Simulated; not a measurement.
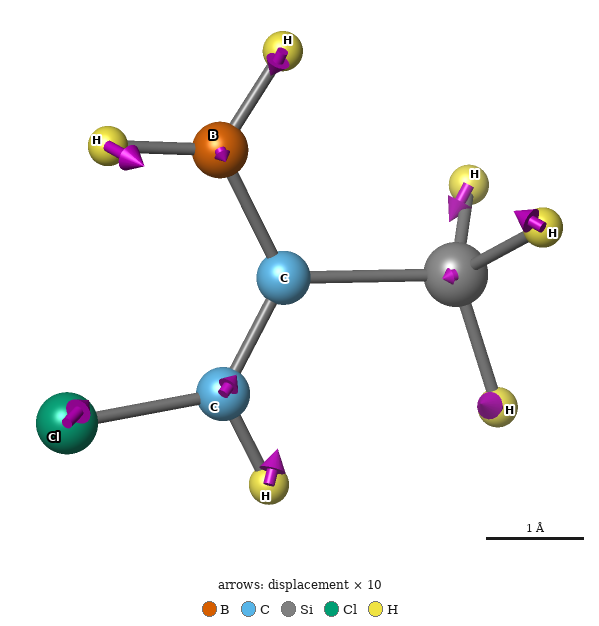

A relaxation of C$_{2}$H$_{6}$BClSi. The starting structure is drawn; purple arrows show the displacements, 10 times their true length. The two geometries are superimposed by the best rigid fit.

Style: ball-and-stick. Shown at a tilt.

The start comes from PBE-D4/def2-SVP.

Theory: RKS PBE0-D4/def2-TZVP.

The input:
```yaml
crystal:
  periodic: [false, false, false]
  atoms:
    - {symbol: B, position_ang: [0.757061, 1.508806, -0.003339]}
    - {symbol: C, position_ang: [-0.139734, 0.247260, -0.067014]}
    - {symbol: Si, position_ang: [0.628624, -1.432740, 0.337357]}
    - {symbol: C, position_ang: [-1.462061, 0.263793, -0.398303]}
    - {symbol: Cl, position_ang: [-2.403168, 1.665352, -0.789442]}
    - {symbol: H, position_ang: [1.918551, 1.407732, 0.351066]}
    - {symbol: H, position_ang: [0.326568, 2.603473, -0.309518]}
    - {symbol: H, position_ang: [-0.395793, -2.527005, 0.177567]}
    - {symbol: H, position_ang: [1.139651, -1.442408, 1.752546]}
    - {symbol: H, position_ang: [1.787451, -1.708432, -0.581490]}
    - {symbol: H, position_ang: [-2.091751, -0.642932, -0.448729]}
basis:
  gaussian: {orbitals: def2-TZVP}
hamiltonian: {xc: pbe0, dispersion: d4}
relax: {f_tol: 0.005, max_steps: 150}
```

Run as
```bash
dft run in.yaml --threads 4 --pin off --events-out ev --progress --plain --max-ram 10444MiB
```

### What did the optimiser do to the structure, and how much energy did it gain?

After 9 accepted moves (10 points after the start) the energy has fallen by 1.15 kcal/mol. Largest force component: 0.81 eV/Å at the start, 0.0026 eV/Å at the end. The line search rejected the trial step at point 7 of the run, counted from 0. The forces were under the threshold at step 5 (counted from 0), but the run went on from there. The atom that moves furthest after the best rigid fit is H7 (0.057 Å). Largest moves by element: H 0.057 Å, Cl 0.050 Å, C 0.028 Å, Si 0.016 Å, B 0.015 Å. Near-neighbour distances that change, for instance: C2–C4 1.363 → 1.341 Å, B1–H7 1.215 → 1.194 Å, C2–Si3 1.891 → 1.869 Å, B1–H6 1.219 → 1.198 Å.

The PBE0-D4/def2-TZVP relaxation behind this (11 atoms in its input) took 45 s of wall time on 4 threads of Arm Neoverse V1. The host was shared, so the time is rough. The program was a development build.
